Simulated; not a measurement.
# K2Mn: a trial structure relaxed

Where does K2Mn go from the start given, cubic Laves (C15) type (Fd-3m, No. 227)?

Method: DFT PBE, scalar-relativistic, plane waves, PAW.

**1. The system as given**

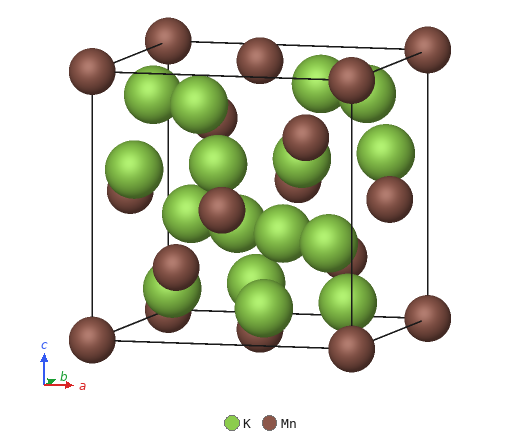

The starting structure, seen slightly off an axis (potassium green, manganese brown). Atoms on the faces are drawn again on the opposite ones. The cell drawn here is the conventional one.

Structure file:

```cif
data_structure
_symmetry_space_group_name_H-M 'P 1'
_symmetry_Int_Tables_number 1
_cell_length_a 6.2680
_cell_length_b 6.2680
_cell_length_c 6.2680
_cell_angle_alpha 60.000
_cell_angle_beta 60.000
_cell_angle_gamma 60.000
_cell_volume 174.13
loop_
_atom_site_label
_atom_site_type_symbol
_atom_site_fract_x
_atom_site_fract_y
_atom_site_fract_z
_atom_site_occupancy
K1 K 0.62500 0.62500 0.62500 1
K2 K 0.12500 0.62500 0.62500 1
K3 K 0.62500 0.62500 0.12500 1
K4 K 0.62500 0.12500 0.62500 1
Mn1 Mn 0.00000 0.00000 0.00000 1
Mn2 Mn 0.25000 0.25000 0.25000 1
```

**2. A first look at the start**

File input.yaml:

```yaml
crystal:
  lattice:
    - [0.0, 4.4321743642, 4.4321743642]
    - [4.4321743642, 0.0, 4.4321743642]
    - [4.4321743642, 4.4321743642, 0.0]
  atoms:
    - { symbol: K, position: [0.625, 0.625, 0.625] }
    - { symbol: K, position: [0.125, 0.625, 0.625] }
    - { symbol: K, position: [0.625, 0.625, 0.125] }
    - { symbol: K, position: [0.625, 0.125, 0.625] }
    - { symbol: Mn, position: [0.0, 0.0, 0.0], spin: 4.0 }
    - { symbol: Mn, position: [0.25, 0.25, 0.25], spin: 4.0 }
basis:
  ecutwfc: 420
kpoints:
  mp_grid: { grid: [4, 4, 4] }
hamiltonian:
  xc: pbe
scf:
  occupations: { method: gaussian, width: 0.1 }
  lower_state_search: "off"
output:
  forces: true
  stress: true
  eigenvalues: true
  populations: true
magnetization:
  spin_polarized: true
```

The run is started by

```
$ dft run input.yaml --threads 1 --pin off --max-ram 2560MiB --backend cpu --events-out ev --progress --plain --runs-dir out
```

The program printed:

```text
Warning: RAYON_NUM_THREADS=1 ignored (pool sized by the plan → 1); use --threads N
Engine: dft, aarch64-unknown-linux-gnu
Pseudopotentials: kind: paw
Pseudopotential: K, paw, valence charge 9, recommended cutoff 420 eV (normal), K.paw
Pseudopotential: Mn, paw, valence charge 15, recommended cutoff 420 eV (normal), Mn.paw
Functional definition: PBE
  parameter kappa = 0.804
  parameter beta = 0.06672455060314922
  exchange = pbe_x(kappa = kappa, mu = beta*pi^2/3)
  correlation = pbe_c(beta = beta)
Crystal: 6 atoms, lattice volume = 174.133 Å³
Basis set: ecut = 420 eV, 3479 PW (Γ), exchange–correlation on 90×90×90 points (8 copies of the dense FFT grid, shifted against one another)
Bands: 45, of which v1, the nominal top of the filled ones, is band 33 counted from 1 (32 counted from 0)
Symmetry: 48 space group operations
Space group: Fd-3m (ITA 227), of the structure as read, at distance tolerance 5.6e-5 Å
Magnetic group: BNS 227.128 (UNI 1630), of the structure as read, at distance tolerance 5.6e-5 Å
k-points: 8 of 64
Non-local potential: K, projectors of the file, l = 0: 3, l = 1: 2, l = 2: 2
Non-local potential: Mn, projectors of the file, l = 0: 3, l = 1: 2, l = 2: 3, l = 3: 1
PAW form: soft (Blöchl's): semilocal exchange-correlation on the pseudo side does not see the compensation charge
PAW one-centre angular grid: K, 110 points (default); XC on 64 Gauss nodes
PAW one-centre angular grid: Mn, 590 points (default); XC on 64 Gauss nodes
Initial density: superposition of atomic densities (chi_scale 0.1, normalization cell, long waves kept (reshape's long-wave potential 0.00 eV rms))
Starting moments: Σ|m| = 8 μB on 2 of 6 sites
Initial wavefunctions: pseudopotential atomic-orbital guess
Functional: x = pbe(κ = 0.804, μ = 0.2195149727645171), c = pbe(β = 0.06672455060314922)
iter 1 solved again at ethr=2.17e-4 eV; its pass at ethr=3.10e-3 eV (dr2=1.43e-1 eV) is discarded
SCF iter   1: F=—  HF=-13940.817794 eV  |F-HF|=—  |Δ(HF+E_count)|=         —  Δρ=1.56e-2 (↑1.56e-2 ↓1.15e-2)  dr2=1.26e-1  dr2_m=2.53e-1  M=8.451 μB ∫|m|=8.905 μB  β_m=0.30  ethr=2.17e-4  ⟨swp⟩=1.0  Hψ=3926  notcnv=0
Mixer restart at iter 1: flushing history
preconditioner: auto → Kerker (q_TF=auto, 2.321 Å⁻¹)  [metal: Δε(μ)=0.034 eV  Ē_g=11.483 eV  σ=0.100 eV  W_gap=0.19  n_scr=26 (ndim 8)  ℏωp=18.2 eV  f_vac=0.000  D(μ)=10.12/eV (n_scr^D=112)]
spin=Collinear: Kerker preconditioning applied to the charge; magnetization (m = ρ↑ − ρ↓) channel mixes plain (no charge-response kernel on spin).
spin-set hold released at iteration 1 (the charge has settled, or the pull on large starting moments outlasts its swing): the magnetisation degrees of freedom join the quasi-Newton model from the next iteration; the mixer history was flushed
SCF iter   2: F=—  HF=-13940.883481 eV  |F-HF|=—  |Δ(HF+E_count)|=   6.57e-2  Δρ=1.12e-2 (↑1.12e-2 ↓1.09e-2)  dr2=8.77e-2  dr2_m=1.72e-1  M=8.530 μB ∫|m|=9.026 μB  β_m=0.65  ethr=1.92e-4  ⟨swp⟩=1.5  Hψ=885  notcnv=0
SCF iter   3: F=—  HF=-13941.084908 eV  |F-HF|=—  |Δ(HF+E_count)|=   2.01e-1  Δρ=1.62e-2 (↑8.96e-3 ↓1.62e-2)  dr2=1.08e0  dr2_m=3.24e-2  M=7.939 μB ∫|m|=8.899 μB  β_m=0.37  ethr=1.33e-4  ⟨swp⟩=2.2  Hψ=1445  notcnv=0  recentre
SCF iter   4: F=—  HF=-13940.989444 eV  |F-HF|=—  |Δ(HF+E_count)|=   9.55e-2  Δρ=2.34e-3 (↑2.34e-3 ↓2.02e-3)  dr2=1.17e-2  dr2_m=5.66e-3  M=8.419 μB ∫|m|=9.214 μB  β_m=0.72  ethr=1.33e-4  ⟨swp⟩=2.1  Hψ=1464  notcnv=0  defer=13
SCF iter   5: F=—  HF=-13940.999988 eV  |F-HF|=—  |Δ(HF+E_count)|=   1.05e-2  Δρ=9.81e-4 (↑5.10e-4 ↓9.81e-4)  dr2=2.20e-3  dr2_m=6.68e-4  M=8.246 μB ∫|m|=9.289 μB  β_m=0.86  ethr=1.78e-5  ⟨swp⟩=2.0  Hψ=916  notcnv=0  defer=13
SCF iter   6: F=—  HF=-13941.002599 eV  |F-HF|=—  |Δ(HF+E_count)|=   2.61e-3  Δρ=7.46e-4 (↑3.73e-4 ↓7.46e-4)  dr2=1.94e-3  dr2_m=2.17e-4  M=8.125 μB ∫|m|=9.306 μB  β_m=0.93  ethr=3.33e-6  ⟨swp⟩=2.0  Hψ=835  notcnv=0  defer=13
SCF iter   7: F=—  HF=-13941.003604 eV  |F-HF|=—  |Δ(HF+E_count)|=   1.01e-3  Δρ=3.37e-4 (↑2.20e-4 ↓3.37e-4)  dr2=5.25e-4  dr2_m=3.12e-5  M=8.062 μB ∫|m|=9.330 μB  β_m=0.97  ethr=2.94e-6  ⟨swp⟩=2.0  Hψ=836  notcnv=0  defer=13
SCF iter   8: F=—  HF=-13941.003755 eV  |F-HF|=—  |Δ(HF+E_count)|=   1.51e-4  Δρ=9.17e-5 (↑8.70e-5 ↓9.17e-5)  dr2=4.96e-5  dr2_m=3.91e-6  M=8.059 μB ∫|m|=9.339 μB  β_m=0.98  ethr=7.95e-7  ⟨swp⟩=2.0  Hψ=843  notcnv=0  defer=13
SCF iter   9: F=—  HF=-13941.003939 eV  |F-HF|=—  |Δ(HF+E_count)|=   1.84e-4  Δρ=6.81e-5 (↑2.46e-5 ↓6.81e-5)  dr2=1.53e-5  dr2_m=1.69e-6  M=8.048 μB ∫|m|=9.338 μB  β_m=0.94  ethr=7.51e-8  ⟨swp⟩=2.0  Hψ=1040  notcnv=0  defer=13
SCF iter  10: F=—  HF=-13941.003943 eV  |F-HF|=—  |Δ(HF+E_count)|=   4.22e-6  Δρ=1.04e-5 (↑1.04e-5 ↓1.04e-5)  dr2=3.83e-7  dr2_m=1.46e-7  M=8.045 μB ∫|m|=9.336 μB  β_m=0.97  ethr=2.31e-8  ⟨swp⟩=2.0  Hψ=1021  notcnv=0  defer=18
SCF iter  11: F=—  HF=-13941.003944 eV  |F-HF|=—  |Δ(HF+E_count)|=   7.97e-7  Δρ=5.95e-6 (↑5.16e-6 ↓5.95e-6)  dr2=2.62e-7  dr2_m=1.67e-8  M=8.047 μB ∫|m|=9.335 μB  β_m=0.99  ethr=1.52e-10  ⟨swp⟩=9.2  Hψ=3131  notcnv=0
SCF iter  12: F=-13941.003944 eV  HF=-13941.003944 eV  |F-HF|=1.34e-9  |Δ(HF+E_count)|=   1.24e-7  Δρ=1.08e-6 (↑1.08e-6 ↓1.03e-6)  dr2=3.97e-9  dr2_m=1.04e-9  M=8.048 μB ∫|m|=9.335 μB  ethr=1.52e-10  ⟨swp⟩=3.0  Hψ=2574  notcnv=0
SCF 1 converged in 12 iterations: F = -13941.003944 eV  dr2 = 3.97e-9
SCF converged after 12 iterations
Magnetization: 8.0478 μB (37.0239 up, 28.9761 down)
Absolute magnetization: 9.3346 μB (∫|ρ↑−ρ↓|, with the PAW one-centre terms)
Spin contamination: 0.8110 ħ² per cell (⟨S²⟩ above its minimum at these occupations)
Per-site moments (μB) at R_I (Å): [(-0.05084549056021514, 1.2927834761848853), (-0.050845490560214514, 1.2927834761848853), (-0.05084549056021564, 1.2927834761848853), (-0.05084549056021521, 1.2927834761848853), (4.329539834968929, 1.5159229976842257), (4.32953983496893, 1.5159229976842257)]
Free energy (F): -13941.003944 eV
Harris-Foulkes:  -13941.003944 eV  (|F-HF|=1.34e-9)
Internal energy: -13940.971885 eV  (E = F + TS)
E sigma→0 (E₀):  -13940.987914 eV
Entropy (-TS):   -0.032059 eV (-5.343 meV/atom)
Fermi energy:    7.346999 eV
--- Per-component energies (eV) ---
  E_band       = -1097.376527
  E_kinetic    = 1615.763749
  E_local      = -7435.177539  (includes V_loc(G=0)·N_el)
  E_nonlocal   = 559.891801
  E_hartree    = 2918.571861
  E_xc         = -759.872424
  E_vxc        = -939.747230  (∫ρ·V_xc dr)
  E_paw        = -5741.884606  (= ΣΔE_a)
  E_vpaw       = -735.254333  (= ΣTr[D̂ρ^β])
  E_aug_tail   = -0.000030  (compensation charges beyond the density's cutoff)
  E_ewald      = -5098.264697
  E_smearing   = -0.032059  (= −TS)
  E_closure    = 0.000000  (closes the sum)
  Σ components = -13941.003944   (vs F -13941.003944, Δ=0.00e0)
--- Forces (eV/Å), atoms counted from 1 ---
  atom   1  K      0.00000000     0.00000000    -0.00000000
  atom   2  K      0.00000000     0.00000000    -0.00000000
  atom   3  K      0.00000000     0.00000000     0.00000000
  atom   4  K      0.00000000     0.00000000    -0.00000000
  atom   5  Mn     0.00000000    -0.00000000    -0.00000000
  atom   6  Mn     0.00000000     0.00000000    -0.00000000
  max |Σ_I F_I| component: 2.78e-17 eV/Å
--- Stress (GPa, compression-positive) ---
        6.033558       0.000000      -0.000000
        0.000000       6.033558      -0.000000
       -0.000000      -0.000000       6.033558
  P = ⅓ Tr σ = 6.0336 GPa (60.336 kbar)
--- Band table (eV; the first three rows and the last of 16) ---
  k-point 0 ↑: bands = ["-74.4308", "-74.4307", "-43.1779", "-43.1779", "-43.1779", "-43.1768", "-43.1768", "-43.1768", "-25.2694", "-24.9515", "-24.9515", "-24.9515", "-10.0516", "-9.0433", "-9.0433", "-9.0433", "-8.6846", "-8.6846", "-8.0710", "-8.0710", "-8.0710", "-8.0428", "-8.0428", "-8.0428", "2.8561", "4.2843", "4.2843", "4.2843", "4.3124", "4.3124", "4.4791", "4.4791", "4.4791", "4.5390", "4.5390", "7.1110", "7.4098", "7.4098", "7.4098", "7.6577", "9.1797", "9.1797", "9.1797", "9.7184", "9.7184"]
  k-point 1 ↑: bands = ["-74.4308", "-74.4307", "-43.1780", "-43.1780", "-43.1779", "-43.1769", "-43.1768", "-43.1768", "-25.2373", "-24.9864", "-24.9517", "-24.9517", "-9.9046", "-9.0142", "-8.9767", "-8.9767", "-8.6436", "-8.6436", "-8.3044", "-8.1773", "-8.1773", "-8.0619", "-8.0619", "-8.0425", "3.2519", "4.2598", "4.2598", "4.2699", "4.3443", "4.3443", "4.4428", "4.4682", "4.4682", "4.5374", "4.5374", "6.0302", "7.3400", "7.5878", "7.5878", "8.3463", "9.0322", "9.0322", "9.4594", "10.0746", "10.0746"]
  k-point 2 ↑: bands = ["-74.4308", "-74.4307", "-43.1780", "-43.1780", "-43.1778", "-43.1770", "-43.1768", "-43.1768", "-25.1923", "-25.0342", "-24.9519", "-24.9519", "-9.7244", "-8.9128", "-8.9128", "-8.8906", "-8.6642", "-8.4606", "-8.4606", "-8.4414", "-8.4414", "-8.0623", "-8.0623", "-8.0422", "3.8795", "4.1939", "4.2961", "4.2961", "4.3007", "4.3007", "4.4985", "4.4985", "4.5072", "4.5072", "4.7166", "4.8748", "7.1467", "7.8077", "7.8077", "8.6431", "8.9656", "8.9656", "10.2674", "10.2674", "10.3691"]
  k-point 7 ↓: bands = ["-70.0364", "-70.0364", "-38.8628", "-38.8628", "-38.8619", "-38.8619", "-38.8609", "-38.8609", "-25.1481", "-25.1481", "-24.9850", "-24.9850", "-9.3961", "-9.3961", "-8.8147", "-8.8147", "-8.6167", "-8.6167", "-8.5373", "-8.5373", "-8.2356", "-8.2356", "-8.2238", "-8.2238", "5.1325", "5.1325", "6.4102", "6.4102", "7.5296", "7.5296", "7.5814", "7.5814", "7.9078", "7.9078", "8.0731", "8.0731", "8.3109", "8.3109", "9.3221", "9.3221", "9.4758", "9.4758", "10.4969", "10.4969", "10.5301"]
--- Löwdin populations: 6 sites ---
  site symbol       q [e]    m [muB]
     0      K      8.8210    -0.1519
     1      K      8.8210    -0.1519
     2      K      8.8210    -0.1519
     3      K      8.8210    -0.1519
     4     Mn     14.8929     4.4562
     5     Mn     14.8929     4.4562
  spilling = 0.014091 (of n_electrons = 66.000000)
```

Wall time 14 s (1 thread of Arm Neoverse V1, shared host); peak memory 0.49 GiB.

By site:

```tsv
atom	moment in the atom's sphere (μB)	Löwdin electrons
K1	-0.05	8.82
K2	-0.05	8.82
K3	-0.05	8.82
K4	-0.05	8.82
Mn5	4.33	14.89
Mn6	4.33	14.89
```

The Löwdin counts miss 0.93 of the 66 electrons, which the atomic orbitals do not span, so they are no charges.

The probe gives pressure 6.0 GPa, largest force 0.00 eV/Å, gap on this mesh none (metal). With stress or forces this large, a rough relaxation on a coarse mesh goes ahead of the careful one.

(Continued in part 2 of 4.)
